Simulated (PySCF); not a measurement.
```yaml
atoms:
  - { symbol: C, position_ang: [3.5656, 0.8196, 0.5839] }
  - { symbol: O, position_ang: [2.2477, 0.3846, 0.4722] }
  - { symbol: C, position_ang: [2.1147, -0.8673, -0.1420] }
  - { symbol: Si, position_ang: [0.2748, -1.3136, -0.2273] }
  - { symbol: C, position_ang: [-0.5717, -0.9715, 1.4256] }
  - { symbol: C, position_ang: [-2.0081, -0.4779, 1.1661] }
  - { symbol: Si, position_ang: [-1.9935, 0.5427, -0.4276] }
  - { symbol: N, position_ang: [-0.6650, -0.2481, -1.2366] }
  - { symbol: H, position_ang: [4.0506, 0.9283, -0.4072] }
  - { symbol: H, position_ang: [4.1824, 0.1223, 1.1863] }
  - { symbol: H, position_ang: [3.5604, 1.8007, 1.0801] }
  - { symbol: H, position_ang: [2.5646, -0.8720, -1.1595] }
  - { symbol: H, position_ang: [2.6538, -1.6593, 0.4248] }
  - { symbol: H, position_ang: [0.2245, -2.7431, -0.6859] }
  - { symbol: H, position_ang: [0.0348, -0.1706, 1.8841] }
  - { symbol: H, position_ang: [-0.5418, -1.8273, 2.1191] }
  - { symbol: H, position_ang: [-2.6827, -1.3346, 0.9950] }
  - { symbol: H, position_ang: [-2.4201, 0.0777, 2.0241] }
  - { symbol: H, position_ang: [-3.2752, 0.4420, -1.1980] }
  - { symbol: H, position_ang: [-1.7559, 2.0037, -0.1823] }
  - { symbol: H, position_ang: [-0.4204, -0.0511, -2.2003] }
```

Geometry: PBE0-D3(BJ)/def2-SVP.

Theory: PySCF, PBE0/pcSseg-1, SCF density, gas phase, non-relativistic.

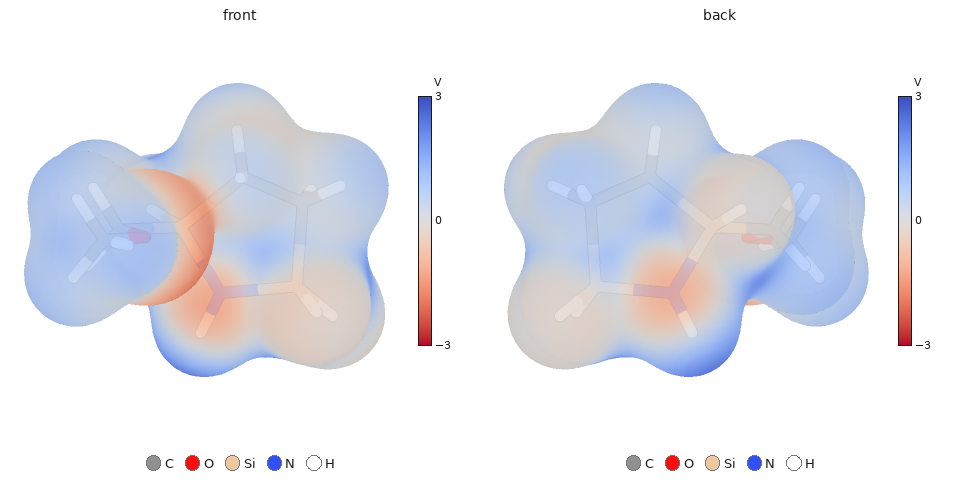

C₄H₁₃NOSi₂. The molecular electrostatic potential painted on the density surface at 0.004 e/bohr³, seen from the front and from behind; the colour scale runs from red (negative) to blue (positive).

Where is the surface potential most negative and most positive?

The most negative region (about −1.7 V, or −39 kcal/mol for a unit charge) lies over O2, the most positive (about +2.1 V, or +48 kcal/mol for a unit charge) over H21. O2 is a likely acceptor of a hydrogen bond.

What dipole moment does the calculation give?

Its dipole moment is 1.57 D.

The PBE0/pcSseg-1 NMR shielding run behind this (21 atoms in its input) took 47 s on one thread of Intel Xeon Platinum 8488C, with a peak memory of 1 GiB. The host was shared, so the time is rough.
